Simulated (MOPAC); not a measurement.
# CH5ClMoN2O (SMILES C[O][Mo](=[NH])(=[NH])[Cl]) at PM6-D3H4X

Aim: the energy change on altering one bond length of CH5ClMoN2O at PM6-D3H4X, from 2 runs. 

The calculation is run with MOPAC 23.2.5.

### Step 1. The molecule

CH5ClMoN2O: 11 atoms, total charge 0, spin state singlet. As SMILES, `C[O][Mo](=[NH])(=[NH])[Cl]`. The shape comes from a force field and isn't a relaxed structure. This is one conformer, not always the lowest.

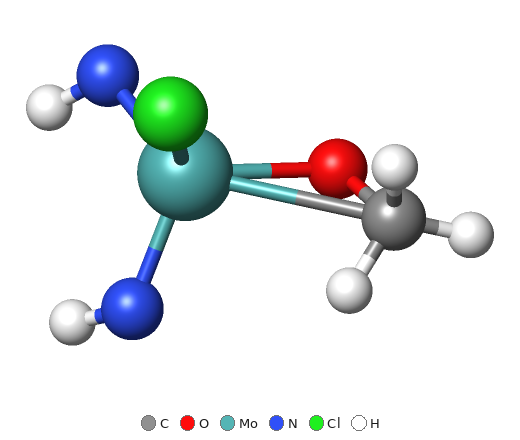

Viewed from a chosen angle; carbon grey, oxygen red, molybdenum teal, nitrogen blue, chlorine green, hydrogen white.

### Step 2. The response to a field at PM6-D3H4X

calc.mop reads:

```
pm6-d3h4x static 1scf aux(precision=6) threads=1
CH5ClMoN2O, PM6-D3H4X
C[O][Mo](=[NH])(=[NH])[Cl]
C
O 1 r2
Mo 2 r3 1 a3
N 3 r4 2 a4 1 d4
N 3 r5 4 a5 2 d5
Cl 3 r6 5 a6 4 d6
H 1 r7 2 a7 3 d7
H 1 r8 7 a8 2 d8
H 1 r9 7 a9 8 d9
H 4 r10 3 a10 5 d10
H 5 r11 3 a11 4 d11

r2 1.370381
r3 2.054854
a3 106.951440
r4 1.995571
a4 106.857400
d4 167.870840
r5 1.892452
a5 110.129970
d5 -119.265060
r6 2.406357
a6 111.175090
d6 120.566240
r7 1.060952
a7 113.039520
d7 167.640900
r8 1.127894
a8 112.297280
d8 120.573000
r9 1.180582
a9 109.808520
d9 117.161490
r10 0.998798
a10 114.703100
d10 3.178850
r11 0.990428
a11 120.430350
d11 -2.694600
```

Launch:

```sh
$ mopac calc.mop
```

calc.out:

```text
MOPAC v23.2.5
PM6-D3H4X CALCULATION RESULTS
[...]
           Empirical Formula: C H5 N2 O Mo Cl  =    11 atoms
      MOLECULAR POINT GROUP   :   C1
[...]
     SCF FIELD WAS ACHIEVED
[...]
          FINAL HEAT OF FORMATION =         41.27131 KCAL/MOL =     172.67916 KJ/MOL
          COSMO AREA              =        151.82 SQUARE ANGSTROMS
          COSMO VOLUME            =        148.76 CUBIC ANGSTROMS
          IONIZATION POTENTIAL    =          9.631994 EV
          HOMO LUMO ENERGIES (EV) =         -9.632 -0.773
          NO. OF FILLED LEVELS    =         19
          MOLECULAR WEIGHT        =        192.4563         POINT GROUP:  C1
[...]
              NET ATOMIC CHARGES AND DIPOLE CONTRIBUTIONS
  ATOM NO.   TYPE          CHARGE      No. of ELECS.   s-Pop       p-Pop       d-Pop
    1          C          -0.157833        4.1578     1.07950     3.07833
    2          O          -0.525158        6.5252     1.74113     4.78403
    3         Mo           1.112955        4.8870     0.24772     0.48397     4.15535
    4          N          -0.481954        5.4820     1.69062     3.79133
    5          N          -0.480160        5.4802     1.64209     3.83807
    6         Cl          -0.339714        7.3397     1.99261     5.34536     0.00174
    7          H           0.150348        0.8497     0.84965
    8          H           0.126554        0.8734     0.87345
    9          H           0.131796        0.8682     0.86820
   10          H           0.222450        0.7776     0.77755
   11          H           0.240716        0.7593     0.75928
 DIPOLE           X         Y         Z       TOTAL
 POINT-CHG.    -0.325     0.647    -2.673     2.769
 HYBRID         0.120     0.163     0.019     0.204
 SUM           -0.205     0.810    -2.654     2.783
[...]
          CARTESIAN COORDINATES
    NO.       ATOM         X         Y         Z
     1         C        1.4940   -2.0969   -0.0502
     2         O        1.6173   -0.9262    0.6513
     3        Mo        0.1350    0.3309   -0.0156
     4         N        0.0560    1.8617    1.2622
     5         N        0.5541    0.9537   -1.7528
     6        Cl       -1.9847   -0.8078    0.0117
     7         H        2.3310   -2.7389    0.0629
     8         H        1.3178   -1.8091   -1.1265
     9         H        0.5122   -2.6550    0.2938
    10         H        0.1911    2.7598    0.8466
    11         H        0.6594    1.9231   -1.9264
[...]
 * JOB ENDED NORMALLY *
[...]
```

It took 7.2 s on 1 thread of Arm Neoverse N1, shared host.

### Step 3. The distorted shape, same level

run.mop reads:

```
STATIC 1SCF PM6-D3H4X AUX(PRECISION=6) T=10M THREADS=1
CH5ClMoN2O polarizability
C[O][Mo](=[NH])(=[NH])[Cl]
C
O 1 r2
Mo 2 r3 1 a3
N 3 r4 2 a4 1 d4
N 3 r5 4 a5 2 d5
Cl 3 r6 5 a6 4 d6
H 1 r7 2 a7 3 d7
H 1 r8 7 a8 2 d8
H 1 r9 7 a9 8 d9
H 4 r10 3 a10 5 d10
H 5 r11 3 a11 4 d11

r2 1.370381
r3 2.054854
a3 106.951440
r4 1.995571
a4 106.857400
d4 167.870840
r5 1.892452
a5 110.129970
d5 -119.265060
r6 2.406357
a6 111.175090
d6 120.566240
r7 1.060952
a7 113.039520
d7 167.640900
r8 1.127894
a8 112.297280
d8 120.573000
r9 1.476000
a9 109.808520
d9 117.161510
r10 0.998798
a10 114.703100
d10 3.178850
r11 0.990428
a11 120.430350
d11 -2.694600
```

Launch:

```sh
$ mopac run.mop
```

run.out:

```text
MOPAC v23.2.5
PM6-D3H4X CALCULATION RESULTS
[...]
           Empirical Formula: C H5 N2 O Mo Cl  =    11 atoms
      MOLECULAR POINT GROUP   :   C1
[...]
     SCF FIELD WAS ACHIEVED
[...]
          FINAL HEAT OF FORMATION =         64.13975 KCAL/MOL =     268.36071 KJ/MOL
          COSMO AREA              =        152.87 SQUARE ANGSTROMS
          COSMO VOLUME            =        150.28 CUBIC ANGSTROMS
          IONIZATION POTENTIAL    =          9.581600 EV
          HOMO LUMO ENERGIES (EV) =         -9.582 -0.762
          NO. OF FILLED LEVELS    =         19
          MOLECULAR WEIGHT        =        192.4563         POINT GROUP:  C1
[...]
              NET ATOMIC CHARGES AND DIPOLE CONTRIBUTIONS
  ATOM NO.   TYPE          CHARGE      No. of ELECS.   s-Pop       p-Pop       d-Pop
    1          C          -0.162480        4.1625     1.11289     3.04959
    2          O          -0.521443        6.5214     1.74143     4.78001
    3         Mo           1.117472        4.8825     0.25184     0.48295     4.14773
    4          N          -0.486159        5.4862     1.69072     3.79544
    5          N          -0.480065        5.4801     1.64226     3.83781
    6         Cl          -0.344366        7.3444     1.99262     5.35000     0.00175
    7          H           0.147190        0.8528     0.85281
    8          H           0.122168        0.8778     0.87783
    9          H           0.145019        0.8550     0.85498
   10          H           0.222322        0.7777     0.77768
   11          H           0.240343        0.7597     0.75966
 DIPOLE           X         Y         Z       TOTAL
 POINT-CHG.    -0.441     0.662    -2.449     2.575
 HYBRID         0.171     0.140    -0.051     0.227
 SUM           -0.270     0.802    -2.499     2.639
[...]
          CARTESIAN COORDINATES
    NO.       ATOM         X         Y         Z
     1         C        1.4525   -2.1259   -0.0554
     2         O        1.5993   -0.9597    0.6491
     3        Mo        0.1429    0.3289   -0.0152
     4         N        0.0946    1.8577    1.2664
     5         N        0.5753    0.9473   -1.7507
     6        Cl       -1.9994   -0.7668    0.0086
     7         H        2.2763   -2.7850    0.0564
     8         H        1.2826   -1.8319   -1.1310
     9         H        0.2110   -2.7998    0.3725
    10         H        0.2479    2.7540    0.8531
    11         H        0.7002    1.9148   -1.9218
[...]
 * JOB ENDED NORMALLY *
[...]
```

It took 8.1 s on 1 thread of Arm Neoverse N1, shared host.

### Step 4. Outcome

At PM6-D3H4X:

```
                                                         quantity          value
                                       first shape: dipole moment         2.78 D
                                         first shape: HOMO energy       -9.63 eV
                                         first shape: LUMO energy       -0.77 eV
                                       first shape: HOMO–LUMO gap        8.86 eV
                                   first shape: heat of formation  41.3 kcal/mol
                                   distorted shape: dipole moment         2.64 D
                                     distorted shape: HOMO energy       -9.58 eV
                                     distorted shape: LUMO energy       -0.76 eV
                                   distorted shape: HOMO–LUMO gap        8.82 eV
                               distorted shape: heat of formation  64.1 kcal/mol
energy change with the C1–H9 bond stretched from 1.181 to 1.476 Å       0.992 eV
```

With the C1–H9 bond stretched from 1.181 to 1.476 Å the energy rises by 0.99 eV (95.7 kJ/mol). The first shape isn't relaxed at this level, so the change isn't measured from a minimum.
